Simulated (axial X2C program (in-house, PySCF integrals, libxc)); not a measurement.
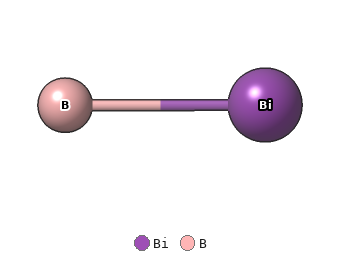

Figure 1. The molecule at the reference distance of 2.105 Å.

BiB⁻: relativistic diatomic calculation

System: BiB⁻, single determinant with Ω = 1/2.
Method: PBE0, two-component X2C with atomic mean-field Coulomb and Gaunt terms, Bi dyall-acv3z, B dyall-av3z (cores contracted) (axial X2C program (in-house, PySCF integrals, libxc)).

## Output
```
two-component X2C + atomic mean field  PBE0
basis functions 229  fitting functions 1232  grid points 5078
iter        total energy     max residual
   1     -21567.732764414     3.90e-05
   2     -21567.732764415     2.64e-06
converged
one-electron -29683.54191669  Coulomb 8440.28170627  exact exchange -100.36590857  xc functional -307.34342875  nuclear repulsion 104.32709859  atomic mean-field constant -21.09031526
```

## The points of the curve

| R (Å) | E (hartree) | dipole (D; origin at the first atom, positive when the second is positive) | highest filled (eV) | lowest empty (eV) |
| --- | --- | --- | --- | --- |
| 1.979 | −21567.727892 | −4.58 | −0.24 | 2.14 |
| 2.042 | −21567.731716 | −4.70 | −0.20 | 2.05 |
| 2.105 | −21567.732764 | −4.82 | −0.16 | 1.96 |
| 2.179 | −21567.731406 | −4.94 | −0.13 | 1.86 |
| 2.252 | −21567.728078 | −5.05 | −0.10 | 1.77 |

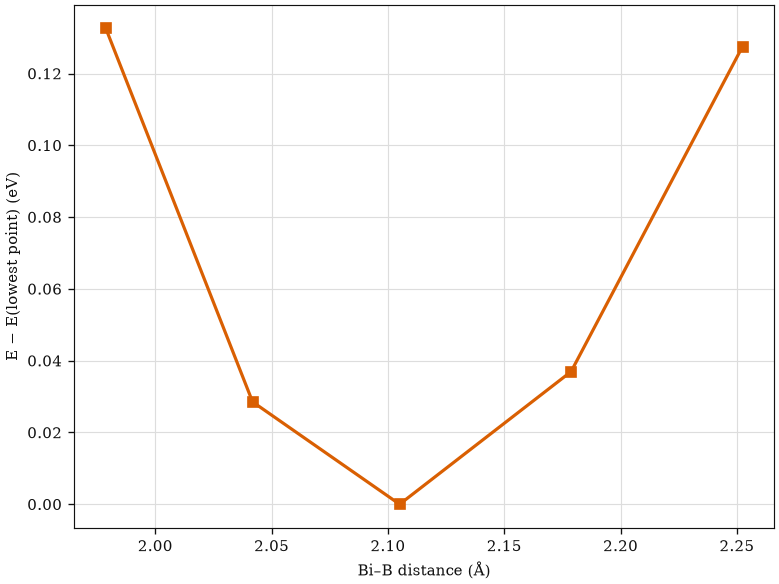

Figure 2. Energy at 5 bond lengths, for one set of occupations held fixed; the line joins the points. A polynomial of degree 3 through 5 points gives rₑ = 2.102 Å, ωₑ = 608.5 cm⁻¹ and Bₑ = 0.3648 cm⁻¹. The minimum lies 3.06 eV below Bi⁻ + B, each computed as one determinant at the same level.

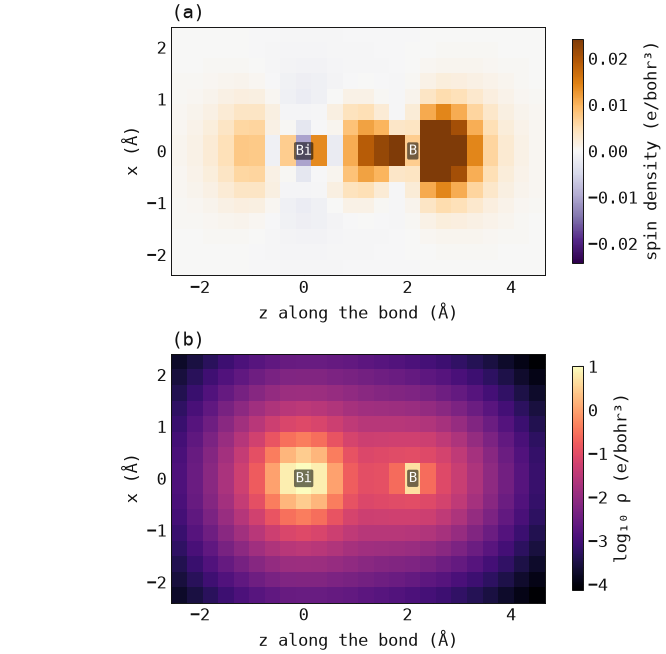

Figure 3. (a) spin density; (b) electron density on a logarithmic scale, in a plane that holds the axis, at 2.10 Å, on points 0.3 Å apart (one half computed, the other mirrored); the structure near the nuclei is finer than these points.

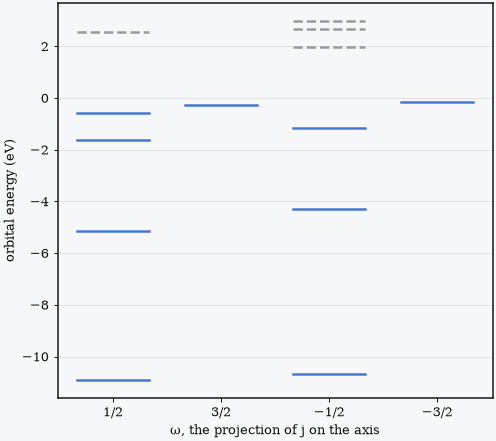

Figure 4. Orbital energies near the frontier at 2.10 Å, filled (solid) and empty (dashed). The highest filled spinor (−3/2; 53 % Bi p, 39 % B p) lies at −0.16 eV, the lowest empty one (−1/2; 41 % B p, 22 % Bi p) at 1.96 eV.

## The input
```
{"zs": [83, 5], "q": -1, "bas": ["dyall-acv3z", "dyall-av3z"], "levels": ["PBE0", "HF", "LDA"], "cc": true, "r0": 2.36, "thr": -1.0, "nmax": 90, "npts": 10, "nst": 2, "ntry": 6}
```

The line is the task of a batch: nuclear charges, charge, bases, the levels to run, a first guess of the distance and further settings. This report covers PBE0 with spin-orbit coupling. The log is that of the reference distance 2.105 Å, started from orbitals converged before.

Launched within a batch (the task file carries these settings):
```bash
python <driver script> task.json out
```

## Summary

- outcome: converged
- bond length rₑ: 2.102 Å
- ωₑ: 608.5 cm⁻¹
- energy at the minimum: −21567.73277 hartree
- depth below the fragments: 3.06 eV
- hardware: 1 thread of Arm Neoverse V2, 24 GiB of memory available, shared host
- wall time: 23 s
- peak memory: 0.66 GiB

## Notes

Limits: 5 of the 10 points asked for were kept.
